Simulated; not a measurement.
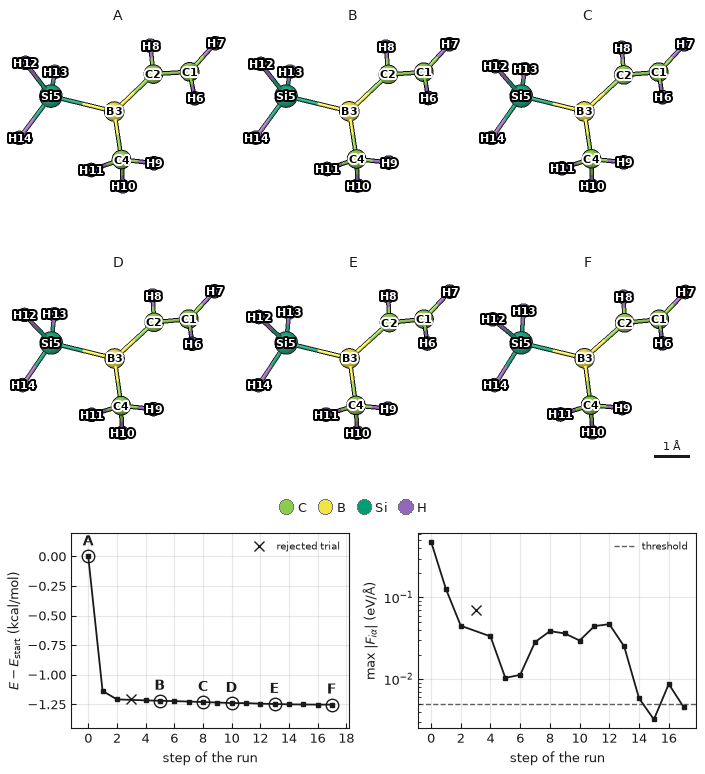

Frames of a relaxation of C₃H₉BSi, marked on the history of the run. A ball-and-stick model, seen at a tilt.

The start comes from PBE-D4/def2-SVP.

Level of theory: RKS PBE0-D4/def2-TZVP. Settings: force threshold 0.005 eV/Å; at most 150 steps.

### Describe the path.

The energy falls by 1.25 kcal/mol in 16 accepted moves (17 points after the start). Largest force component: 0.48 eV/Å at the start, 0.0045 eV/Å at the end. The line search rejected the trial step at point 3 of the run, counted from 0. The forces were under the threshold at step 15 (counted from 0), but the run went on from there. H12 moves most after the best rigid fit: 0.31 Å. By element the largest moves are H 0.31 Å, C 0.09 Å, B 0.02 Å, Si 0.01 Å. Some distances before and after: C1–C2 1.356 → 1.337 Å, Si5–H12 1.513 → 1.495 Å, C1–H6 1.104 → 1.086 Å, C2–H8 1.107 → 1.089 Å. The run took 63 s on 4 threads of Arm Neoverse V1 (shared host). From step 0 to 5: H atoms move most (0.04 Å), energy −1.22 kcal/mol. From step 5 to 8: H atoms move most (0.08 Å), energy −0.01 kcal/mol. From step 8 to 10: H atoms move most (0.06 Å), energy −0.01 kcal/mol. From step 10 to 13: H12 moves most (0.07 Å), energy −0.01 kcal/mol. From step 13 to 17: H12 moves most (0.08 Å), energy −0.01 kcal/mol.

| step | E − E(0), kcal/mol | largest force component, eV/Å | note |
| --- | --- | --- | --- |
| 0 | 0.00 | 0.4826 |  |
| 1 | -1.14 | 0.1271 |  |
| 2 | -1.21 | 0.0450 |  |
| 3 | -1.21 | 0.0698 | rejected |
| 4 | -1.22 | 0.0334 |  |
| 5 | -1.22 | 0.0104 |  |
| 6 | -1.22 | 0.0113 |  |
| 7 | -1.23 | 0.0284 |  |
| 8 | -1.23 | 0.0387 |  |
| 9 | -1.23 | 0.0363 |  |
| 10 | -1.24 | 0.0297 |  |
| 11 | -1.24 | 0.0446 |  |
| 12 | -1.24 | 0.0471 |  |
| 13 | -1.25 | 0.0251 |  |
| 14 | -1.25 | 0.0058 |  |
| 15 | -1.25 | 0.0032 |  |
| 16 | -1.25 | 0.0087 |  |
| 17 | -1.25 | 0.0045 |  |
